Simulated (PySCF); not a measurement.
Property calculation, with input and output: AlBrCl (part 2 of 2)

Continued. System: AlBrCl, multiplicity 2. Method: PBE38/6-31G*, UKS, dispersion D3(0), SS(V)PE solvent methanol (PySCF 2.14.0). The geometry comes from this level: PBE0-D4/def2-TZVP.

Geometry of the input (Å):
```
Cl 0.4399  1.7611  0.4239
Al -0.6481  0.1313  -0.3377
Br 0.1971  -1.9572  -0.0994
```

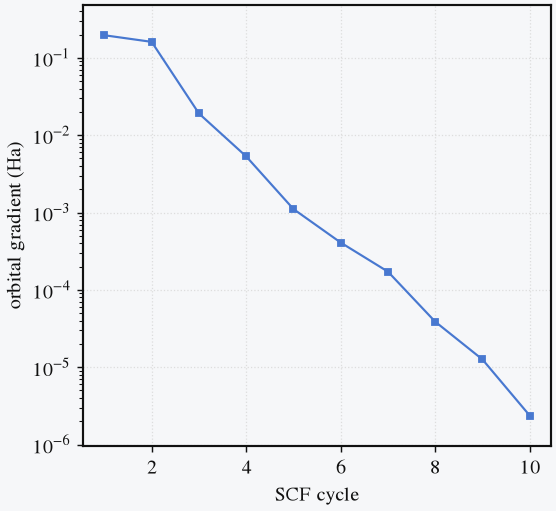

**Figure 1.** Convergence of the self-consistent field: orbital gradient against the SCF cycle. The residual falls at every step.

```
PCM E_diel = -0.00991650444483363
Solvent Energy = -0.00991650444483363
Extra cycle  E= -3276.06607361524  delta_E= -1.91e-11  |g|= 1.1e-06  |ddm|= 7.87e-06
converged SCF energy = -3276.06607361524  <S^2> = 0.75197549  2S+1 = 2.0019745
Final energy -3276.066073615242
**** SCF Summaries ****
Total Energy =                       -3276.066073615242203
Nuclear Repulsion Energy =             245.578057730580781
One-electron Energy =                -5044.572987796706002
Two-electron Energy =                 1522.939475941103638
Two-electron Coulomb Energy =         1660.783290609105507
DFT Exchange-Correlation Energy =     -137.843814668001812
HOMO-LUMO gap [eV] =                     4.264179422462013
Empirical Dispersion Energy =           -0.000702985775556
**** MO energy ****
                             alpha | beta                alpha | beta
MO #1   energy= -484.345300897994  | -484.344881358682  occ= 1 | 1
MO #2   energy= -102.211823458945  | -102.210923343473  occ= 1 | 1
MO #3   energy= -63.0892145542445  | -63.0889534992103  occ= 1 | 1
MO #4   energy= -56.7943944155887  | -56.7934981265184  occ= 1 | 1
MO #5   energy= -56.7927942763572  | -56.7926608996149  occ= 1 | 1
MO #6   energy= -56.7926651471161  | -56.7924186905582  occ= 1 | 1
MO #7   energy= -56.6171605571026  | -56.6136836205355  occ= 1 | 1
MO #8   energy= -9.70189414164097  | -9.70095304452398  occ= 1 | 1
MO #9   energy= -8.97155039982059  | -8.97079605440765  occ= 1 | 1
MO #10  energy= -7.38946163651599  | -7.38681074747444  occ= 1 | 1
MO #11  energy= -7.38486207900882  | -7.38445288753071  occ= 1 | 1
MO #12  energy= -7.38461390469001  | -7.3837481543091   occ= 1 | 1
MO #13  energy= -6.74550122984917  | -6.74366235086335  occ= 1 | 1
MO #14  energy= -6.73943711022606  | -6.73917955927534  occ= 1 | 1
MO #15  energy= -6.73894085718832  | -6.73844652402092  occ= 1 | 1
MO #16  energy= -4.3758100703426   | -4.36925065814807  occ= 1 | 1
MO #17  energy= -2.86850356831515  | -2.8645352759017   occ= 1 | 1
MO #18  energy= -2.86734283427059  | -2.86225914059228  occ= 1 | 1
MO #19  energy= -2.86554160275302  | -2.85939439536156  occ= 1 | 1
MO #20  energy= -2.75280943164999  | -2.75172012864815  occ= 1 | 1
MO #21  energy= -2.75109905414741  | -2.7502558113424   occ= 1 | 1
MO #22  energy= -2.75066238500843  | -2.74970525315288  occ= 1 | 1
MO #23  energy= -2.74596140678199  | -2.74571728918073  occ= 1 | 1
MO #24  energy= -2.74594942457255  | -2.74570109185593  occ= 1 | 1
MO #25  energy= -0.889496367083968 | -0.883408587238216 occ= 1 | 1
MO #26  energy= -0.835241878876757 | -0.828753333186564 occ= 1 | 1
MO #27  energy= -0.479269734839192 | -0.464296823145927 occ= 1 | 1
MO #28  energy= -0.413824851741388 | -0.401618971625172 occ= 1 | 1
MO #29  energy= -0.383286922451669 | -0.379295422820663 occ= 1 | 1
MO #30  energy= -0.381073641342966 | -0.376836216115238 occ= 1 | 1
MO #31  energy= -0.34798292222878  | -0.346465817950095 occ= 1 | 1
MO #32  energy= -0.344748891684767 | -0.341603122876084 occ= 1 | 1
MO #33  energy= -0.246844162737331 | -0.0901384580250495 occ= 1 | 0
MO #34  energy= -0.0403231342871546 | -0.00745261087205851 occ= 0 | 0
MO #35  energy= 0.0353269962494265 | 0.0512641914757426 occ= 0 | 0
MO #36  energy= 0.0455729577879529 | 0.0706746930407931 occ= 0 | 0
MO #37  energy= 0.129465246625587  | 0.142046731801788  occ= 0 | 0
MO #38  energy= 0.187682702396471  | 0.207572802006834  occ= 0 | 0
MO #39  energy= 0.193218452064737  | 0.213634328342003  occ= 0 | 0
MO #40  energy= 0.215248525336029  | 0.228600367929012  occ= 0 | 0
MO #41  energy= 0.298649369321419  | 0.308529163906932  occ= 0 | 0
MO #42  energy= 0.369076287653001  | 0.377912020373635  occ= 0 | 0
MO #43  energy= 0.375085081861741  | 0.380350230097432  occ= 0 | 0
MO #44  energy= 0.389410066751233  | 0.39687577897524   occ= 0 | 0
MO #45  energy= 0.403764677892494  | 0.415472910923526  occ= 0 | 0
MO #46  energy= 0.42062782034639   | 0.446460127037567  occ= 0 | 0
MO #47  energy= 0.433282686968413  | 0.459561617169823  occ= 0 | 0
MO #48  energy= 0.444432889773236  | 0.466981754860836  occ= 0 | 0
MO #49  energy= 0.53545114489581   | 0.541880560708348  occ= 0 | 0
MO #50  energy= 0.548711397030846  | 0.55735430249505   occ= 0 | 0
MO #51  energy= 0.573828443664965  | 0.587342255872058  occ= 0 | 0
MO #52  energy= 0.613250171526165  | 0.620365751437777  occ= 0 | 0
MO #53  energy= 0.619454384238264  | 0.624338668001934  occ= 0 | 0
MO #54  energy= 0.639061286872025  | 0.641807213299451  occ= 0 | 0
MO #55  energy= 0.667158973406278  | 0.674206885292793  occ= 0 | 0
MO #56  energy= 0.766187872740743  | 0.77596213202976   occ= 0 | 0
MO #57  energy= 0.783740071316616  | 0.799107856963169  occ= 0 | 0
MO #58  energy= 0.920258363284368  | 0.922160634079215  occ= 0 | 0
MO #59  energy= 0.921380055355984  | 0.92327785440306   occ= 0 | 0
MO #60  energy= 1.00030980227874   | 1.00783707932687   occ= 0 | 0
MO #61  energy= 1.00744010643723   | 1.01405593995496   occ= 0 | 0
MO #62  energy= 1.08009483307743   | 1.09058707897955   occ= 0 | 0
MO #63  energy= 1.30974629138667   | 1.31666247620227   occ= 0 | 0
MO #64  energy= 4.84910682225705   | 4.84965549312185   occ= 0 | 0
MO #65  energy= 4.84933778203294   | 4.8498760704317    occ= 0 | 0
MO #66  energy= 4.88090826420465   | 4.88281062349372   occ= 0 | 0
MO #67  energy= 4.88533120413854   | 4.88751667695805   occ= 0 | 0
MO #68  energy= 5.047185377167     | 5.04963283183577   occ= 0 | 0

To work with the spin densities directly, `use mulliken_meta_spin()` only printing them here.

 ** Mulliken spin pop alpha/beta on meta-lowdin orthogonal AOs **
 ** Mulliken Spin Density (per AO)  **
spin_pop of  0 Cl 1s        0.00000
spin_pop of  0 Cl 2s       -0.00000
spin_pop of  0 Cl 3s        0.00305
spin_pop of  0 Cl 4s        0.00008
spin_pop of  0 Cl 2px       0.00000
spin_pop of  0 Cl 2py       0.00000
spin_pop of  0 Cl 2pz       0.00000
spin_pop of  0 Cl 3px       0.04269
spin_pop of  0 Cl 3py       0.01316
spin_pop of  0 Cl 3pz       0.01125
spin_pop of  0 Cl 4px       0.00099
spin_pop of  0 Cl 4py       0.00001
spin_pop of  0 Cl 4pz       0.00028
spin_pop of  0 Cl 3dxy     -0.00010
spin_pop of  0 Cl 3dyz     -0.00001
spin_pop of  0 Cl 3dz^2     0.00004
spin_pop of  0 Cl 3dxz     -0.00003
spin_pop of  0 Cl 3dx2-y2    0.00013
spin_pop of  1 Al 1s        0.00001
spin_pop of  1 Al 2s        0.00025
spin_pop of  1 Al 3s        0.51093
spin_pop of  1 Al 4s        0.00305
spin_pop of  1 Al 2px      -0.00000
spin_pop of  1 Al 2py      -0.00000
spin_pop of  1 Al 2pz      -0.00001
spin_pop of  1 Al 3px       0.24074
spin_pop of  1 Al 3py       0.00136
spin_pop of  1 Al 3pz       0.07525
spin_pop of  1 Al 4px       0.00264
spin_pop of  1 Al 4py      -0.00038
spin_pop of  1 Al 4pz       0.00089
spin_pop of  1 Al 3dxy     -0.00028
spin_pop of  1 Al 3dyz      0.00025
spin_pop of  1 Al 3dz^2     0.00037
spin_pop of  1 Al 3dxz     -0.00025
spin_pop of  1 Al 3dx2-y2    0.00134
spin_pop of  2 Br 1s        0.00000
spin_pop of  2 Br 2s        0.00000
spin_pop of  2 Br 3s       -0.00001
spin_pop of  2 Br 4s        0.00193
spin_pop of  2 Br 5s        0.00013
spin_pop of  2 Br 2px       0.00000
spin_pop of  2 Br 2py       0.00000
spin_pop of  2 Br 2pz       0.00000
spin_pop of  2 Br 3px       0.00001
spin_pop of  2 Br 3py       0.00001
spin_pop of  2 Br 3pz       0.00000
spin_pop of  2 Br 4px       0.03890
spin_pop of  2 Br 4py       0.04833
spin_pop of  2 Br 4pz       0.00201
spin_pop of  2 Br 5px       0.00107
spin_pop of  2 Br 5py      -0.00001
spin_pop of  2 Br 5pz       0.00029
spin_pop of  2 Br 3dxy     -0.00000
spin_pop of  2 Br 3dyz     -0.00000
spin_pop of  2 Br 3dz^2    -0.00000
spin_pop of  2 Br 3dxz     -0.00000
spin_pop of  2 Br 3dx2-y2   -0.00000
spin_pop of  2 Br 4dxy     -0.00038
spin_pop of  2 Br 4dyz     -0.00001
spin_pop of  2 Br 4dz^2    -0.00007
spin_pop of  2 Br 4dxz      0.00001
spin_pop of  2 Br 4dx2-y2    0.00012
spin_pop of  2 Br 5dxy      0.00000
spin_pop of  2 Br 5dyz      0.00000
spin_pop of  2 Br 5dz^2    -0.00000
spin_pop of  2 Br 5dxz      0.00000
spin_pop of  2 Br 5dx2-y2    0.00001
 ** Mulliken Spin Density (per atom)  **
spin density of  0 Cl =      0.07154
spin density of  1 Al =      0.83614
spin density of  2 Br =      0.09232
 ** Mulliken pop alpha/beta on meta-lowdin orthogonal AOs **
 ** Mulliken pop       alpha | beta **
pop of  0 Cl 1s        1.00000 | 1.00000
pop of  0 Cl 2s        0.99995 | 0.99995
pop of  0 Cl 3s        0.91787 | 0.91482
pop of  0 Cl 4s        0.00090 | 0.00082
pop of  0 Cl 2px       0.99998 | 0.99998
pop of  0 Cl 2py       0.99998 | 0.99998
pop of  0 Cl 2pz       0.99999 | 0.99998
pop of  0 Cl 3px       0.94402 | 0.90133
pop of  0 Cl 3py       0.89555 | 0.88240
pop of  0 Cl 3pz       0.93821 | 0.92696
pop of  0 Cl 4px       0.00129 | 0.00030
pop of  0 Cl 4py       0.00066 | 0.00065
pop of  0 Cl 4pz       0.00049 | 0.00021
pop of  0 Cl 3dxy      0.00153 | 0.00163
pop of  0 Cl 3dyz      0.00096 | 0.00097
pop of  0 Cl 3dz^2     0.00050 | 0.00046
pop of  0 Cl 3dxz      0.00044 | 0.00047
pop of  0 Cl 3dx2-y2    0.00079 | 0.00066
pop of  1 Al 1s        1.00000 | 0.99999
pop of  1 Al 2s        0.99991 | 0.99967
pop of  1 Al 3s        0.81408 | 0.30315
pop of  1 Al 4s        0.00855 | 0.00550
pop of  1 Al 2px       0.99996 | 0.99997
pop of  1 Al 2py       0.99995 | 0.99996
pop of  1 Al 2pz       0.99996 | 0.99997
pop of  1 Al 3px       0.34738 | 0.10663
pop of  1 Al 3py       0.21076 | 0.20940
pop of  1 Al 3pz       0.17665 | 0.10140
pop of  1 Al 4px       0.00542 | 0.00279
pop of  1 Al 4py       0.00972 | 0.01010
pop of  1 Al 4pz       0.00263 | 0.00173
pop of  1 Al 3dxy      0.00495 | 0.00524
pop of  1 Al 3dyz      0.00416 | 0.00391
pop of  1 Al 3dz^2     0.00249 | 0.00212
pop of  1 Al 3dxz      0.00137 | 0.00162
pop of  1 Al 3dx2-y2    0.00592 | 0.00458
pop of  2 Br 1s        1.00000 | 1.00000
pop of  2 Br 2s        0.99998 | 0.99997
pop of  2 Br 3s        0.99969 | 0.99970
pop of  2 Br 4s        0.94369 | 0.94176
pop of  2 Br 5s        0.00106 | 0.00094
pop of  2 Br 2px       1.00000 | 1.00000
pop of  2 Br 2py       1.00000 | 1.00000
pop of  2 Br 2pz       1.00000 | 1.00000
pop of  2 Br 3px       0.99996 | 0.99996
pop of  2 Br 3py       0.99995 | 0.99994
pop of  2 Br 3pz       0.99996 | 0.99996
pop of  2 Br 4px       0.95188 | 0.91299
pop of  2 Br 4py       0.85156 | 0.80323
pop of  2 Br 4pz       0.94699 | 0.94498
pop of  2 Br 5px       0.00140 | 0.00034
pop of  2 Br 5py       0.00109 | 0.00110
pop of  2 Br 5pz       0.00050 | 0.00021
pop of  2 Br 3dxy      0.99995 | 0.99996
pop of  2 Br 3dyz      0.99996 | 0.99996
pop of  2 Br 3dz^2     0.99996 | 0.99996
pop of  2 Br 3dxz      0.99997 | 0.99997
pop of  2 Br 3dx2-y2    0.99995 | 0.99996
pop of  2 Br 4dxy      0.00158 | 0.00196
pop of  2 Br 4dyz      0.00087 | 0.00088
pop of  2 Br 4dz^2     0.00085 | 0.00092
pop of  2 Br 4dxz      0.00017 | 0.00016
pop of  2 Br 4dx2-y2    0.00189 | 0.00178
pop of  2 Br 5dxy      0.00005 | 0.00005
pop of  2 Br 5dyz      0.00003 | 0.00002
pop of  2 Br 5dz^2     0.00002 | 0.00002
pop of  2 Br 5dxz      0.00001 | 0.00001
pop of  2 Br 5dx2-y2    0.00004 | 0.00004
In total            33.00000 | 32.00000
 ** Mulliken atomic charges   ( Nelec_alpha | Nelec_beta ) **
charge of  0Cl =     -0.33468  (     8.70311      8.63157 )
charge of  1Al =      0.64840  (     6.59387      5.75773 )
charge of  2Br =     -0.31372  (    17.70302     17.61070 )
Dipole moment(X, Y, Z, Debye): -2.18473,  0.36590, -1.14541
Traceless quadrupole moment (Debye*A):
```

Results in brief

- outcome: converged
- total energy: −3276.066074 hartree
- dispersion energy: −0.000703 hartree
- solvation energy: −0.009917 hartree
- basis functions: 68
- ⟨S²⟩: 0.752
- dipole moment: 2.49 D
- hardware: 1 thread of Arm Neoverse V1, 24 GiB of memory available, shared host
- wall time: 14 s
- peak memory: 0.33 GiB

Also noted for this run: the logged alpha LUMO, the gap or both are in doubt.
